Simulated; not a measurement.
**AlHO2Si (SMILES [O]1[AlH-]2[O][Si+]12): density, localisation and related maps**

```json
{"atom": "Al", "x (Å)": "-1.0259", "y (Å)": "-0.4940", "z (Å)": "0.3312"}
{"atom": "O", "x (Å)": "-1.1845", "y (Å)": "0.3438", "z (Å)": "1.8610"}
{"atom": "O", "x (Å)": "-2.7264", "y (Å)": "-0.8999", "z (Å)": "0.4367"}
{"atom": "Si", "x (Å)": "-2.8396", "y (Å)": "-0.0727", "z (Å)": "1.9266"}
{"atom": "H", "x (Å)": "0.1340", "y (Å)": "-0.7635", "z (Å)": "-0.6891"}
```

Geometry: PBE0-D3(BJ)/def2-SVP.

All numbers below come from isolated molecule in a Gaussian basis; Kohn-Sham density functional theory, functional PBE0.

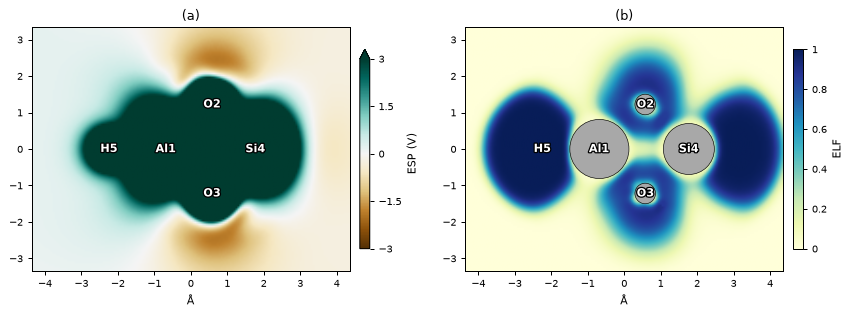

Figure 1. (a) molecular electrostatic potential; (b) ELF on the molecular plane. Grey discs cover the atomic cores in the ELF map.

### Interpret the plot.

- The section cuts through Al, O, Si and H sites.
- Si–O (1.71 Å): the ELF peaks at about 0.85 between the atoms: a polar covalent bond.
- Al–O (1.75 Å): the ELF peaks at about 0.85 in the valence shell of O, 0.6 Å from its nucleus, and is about 0.45 at the midpoint.
- Al–Si (2.45 Å): the ELF is about 0.20 at the midpoint.
- Al–H (1.57 Å): the ELF climbs to about 1 towards the hydrogen.
- The ELF also peaks beside O3, Si4 and O2, away from the bonds: lone-pair regions.
- In this plane, outside the dense part of the molecule, the potential is most negative (−1.9 V) near O2 and O3.

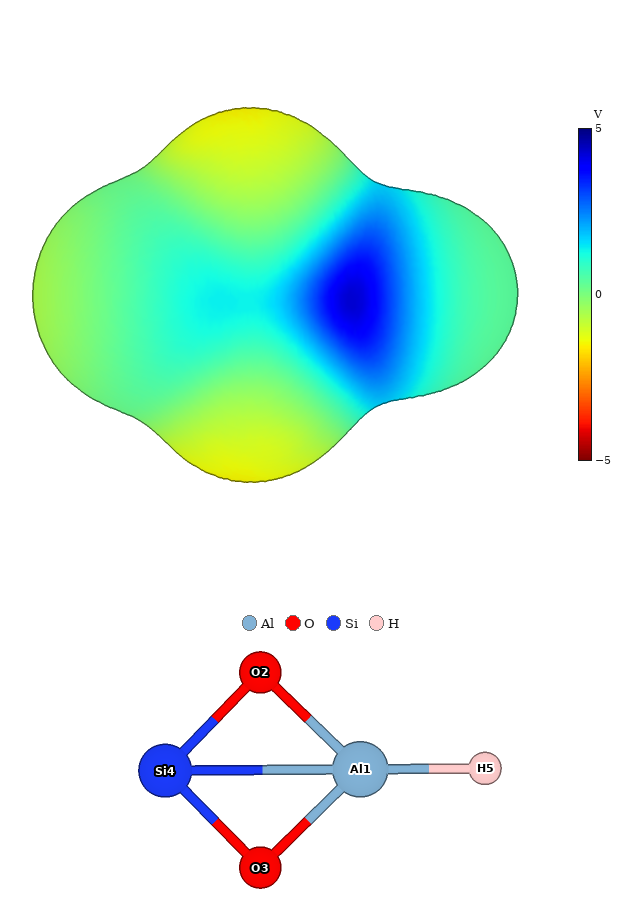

Figure 2. The molecular electrostatic potential painted on the density surface at 0.002 e/bohr³, seen across its widest extent; the colour scale runs from red (negative) to blue (positive). The bare structure is drawn below in the same view.

### Which sites attract a positive test charge, and which a negative one?

A positive charge is drawn to the negative regions and a negative charge to the positive ones. The most negative region (about −1.5 V, or −35 kcal/mol for a unit charge) lies over O2 and O3, the most positive (about +4.1 V, or +95 kcal/mol for a unit charge) over Al1.

### What dipole moment does the calculation give?

Its dipole moment is 1.97 D.

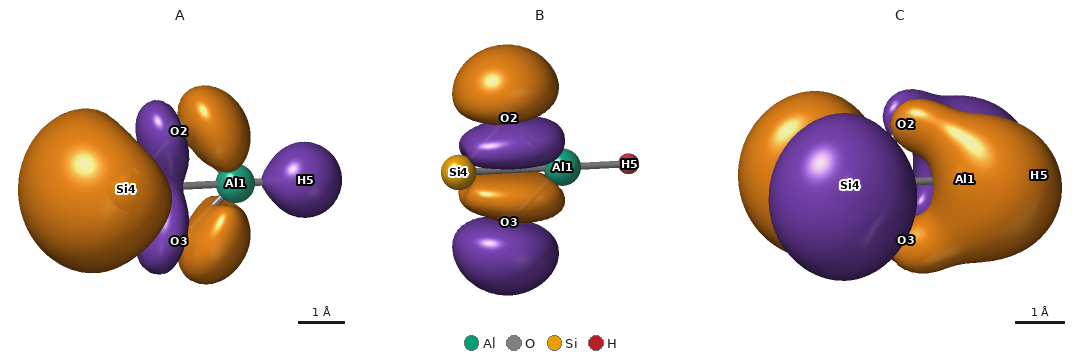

Figure 3. Three frontier orbitals at ±0.06 Å⁻³ᐟ² (orange and purple are the two phases), in no order.

### Which picture is the HOMO−1, the HOMO and the LUMO?

B is the HOMO−1 (−8.81 eV). By Hirshfeld shares it lies mainly on O2 (about 45 %) and O3 (about 45 %); it is symmetric in the molecular plane (an in-plane orbital: σ, lone-pair or in-plane π type); largely a combination of lone pairs on O2 and O3. A is the HOMO (−7.26 eV). Its weight (Hirshfeld) is mainly on Si4 (about 70 %), O2 (about 10 %) and O3 (about 10 %); it is symmetric in the molecular plane (an in-plane orbital: σ, lone-pair or in-plane π type). C is the LUMO (−1.56 eV). By Hirshfeld shares it lies mainly on Si4 (about 65 %) and Al1 (about 25 %); it changes sign across the molecular plane (π type); π-antibonding (a node) across Al1–Si4.

### What is the HOMO–LUMO gap?

5.70 eV between the orbital energies.

Time and hardware: the run behind this (5 atoms in its input) took 7.5 s of wall time on one thread of Arm Neoverse V1. Command: `dft run input.yaml --threads 1 --pin off --max-ram 2610MiB --events-out events.jsonl --progress --plain --runs-dir runs`. The host was shared with other jobs. The program was a development build.
